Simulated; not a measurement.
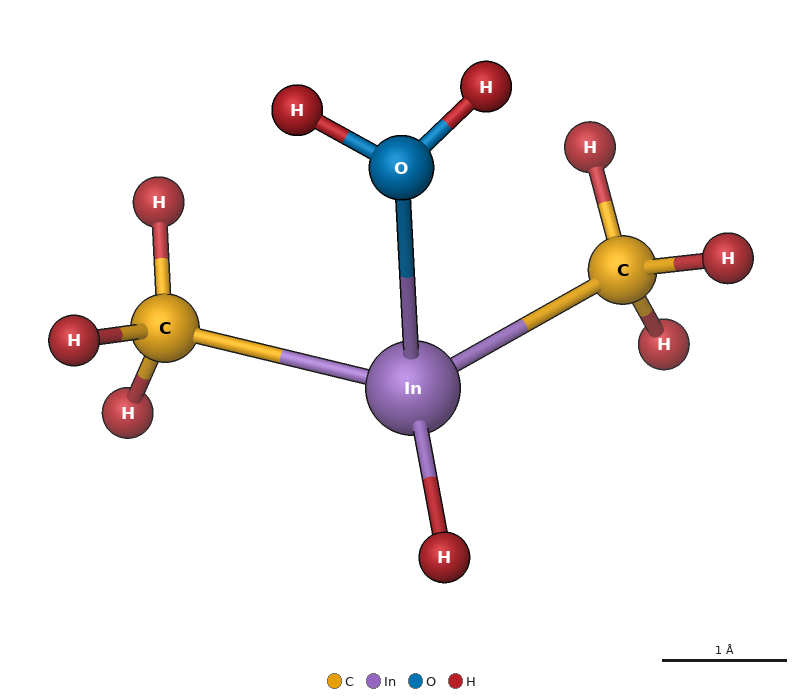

Starting geometry of the run.

Input:

```yaml
crystal:
  periodic: [false, false, false]
  atoms:
    - {symbol: C, position_ang: [-1.120780, 1.581063, -0.489970]}
    - {symbol: In, position_ang: [-0.297864, -0.411449, -0.749017]}
    - {symbol: C, position_ang: [1.828001, -0.705436, -0.419212]}
    - {symbol: O, position_ang: [-0.805032, -0.994411, 1.595948]}
    - {symbol: H, position_ang: [-1.077813, 2.133298, -1.432075]}
    - {symbol: H, position_ang: [-0.558434, 2.153117, 0.251950]}
    - {symbol: H, position_ang: [-2.169723, 1.540949, -0.186410]}
    - {symbol: H, position_ang: [-1.229971, -1.638592, -1.544103]}
    - {symbol: H, position_ang: [2.380845, -0.541156, -1.347677]}
    - {symbol: H, position_ang: [2.218117, -0.005117, 0.323450]}
    - {symbol: H, position_ang: [2.041817, -1.725839, -0.091682]}
    - {symbol: H, position_ang: [0.012913, -1.183716, 2.065753]}
    - {symbol: H, position_ang: [-1.201776, -0.237611, 2.038047]}
basis:
  gaussian: {orbitals: def2-SVP}
hamiltonian: {xc: {name: BLYP}, dispersion: d3bjatm}
md: {timestep: 0.5 fs, n_steps: 30, ensemble: nvt_nose_hoover, temperature: 500, initial_velocities: maxwell_boltzmann, seed: 295}
```

It was started with:

```sh
dft run in.yaml --threads 4 --pin off --events-out ev --progress --plain --max-ram 10444MiB
```

Result (its end):

```
mean field -9434.12434113 eV, -346.6976748575 hartree, gradient 2.4e-5 eV, S^2 0.000000; 1 other end points of the search recorded, 0 dependent functions left out
the calculation of the forces begins
reference -9434.12472079 eV, -346.6976888096 hartree; 25, 25 occupied and 88, 88 virtual orbitals, 1297 factors
md step    30: t =    15.00 fs  T =   311.1 K  F+E_penalty+E_count = -9434.61003472 eV  E_kin = 0.442342 eV  conserved = -9434.16986211 eV  (29 SCF iters)
Total energy: -9434.61041438 eV, -346.7155377198 hartree
Atom 0 at    -1.032301     1.653072    -0.505984 Å, force     0.324638     0.298352    -0.481322 eV/Å
Atom 1 at    -0.325439    -0.425644    -0.767491 Å, force    -0.094392    -0.259701    -0.374375 eV/Å
Atom 2 at     1.848085    -0.612626    -0.312652 Å, force     0.004948    -0.245773    -0.061859 eV/Å
Atom 3 at    -0.780467    -1.053722     1.675127 Å, force    -0.995093     1.676645     0.853072 eV/Å
Atom 4 at    -0.983288     2.306186    -1.419174 Å, force     0.067377    -0.505463     0.179248 eV/Å
Atom 5 at    -0.178198     1.954966     0.133644 Å, force    -0.368925     0.488789     0.288123 eV/Å
Atom 6 at    -2.026026     1.842250    -0.056256 Å, force     0.132412    -0.176608     0.270073 eV/Å
Atom 7 at    -0.772508    -1.792208    -1.792445 Å, force    -0.275841     0.060586     0.110409 eV/Å
Atom 8 at     2.285738    -0.481184    -1.324473 Å, force     0.179460     0.464034     0.045543 eV/Å
Atom 9 at     2.254669     0.118343     0.417210 Å, force     0.139864    -0.001428    -0.229440 eV/Å
Atom 10 at     2.192870    -1.635639    -0.062038 Å, force    -0.196177    -0.074267     0.340315 eV/Å
Atom 11 at     0.188199    -1.001648     1.745507 Å, force     0.509952    -0.076567     0.180873 eV/Å
Atom 12 at    -1.087983    -0.221382     2.203891 Å, force     0.571778    -1.648598    -1.120658 eV/Å
Dipole moment:     0.018788     0.273429     0.588024 e Å
```

The calculation finished and met its thresholds.

Cost: the run behind this (13 atoms in its input) took 34 s of wall time on 4 threads of Arm Neoverse V2. The host was shared, so the time is rough. The program was a development build.
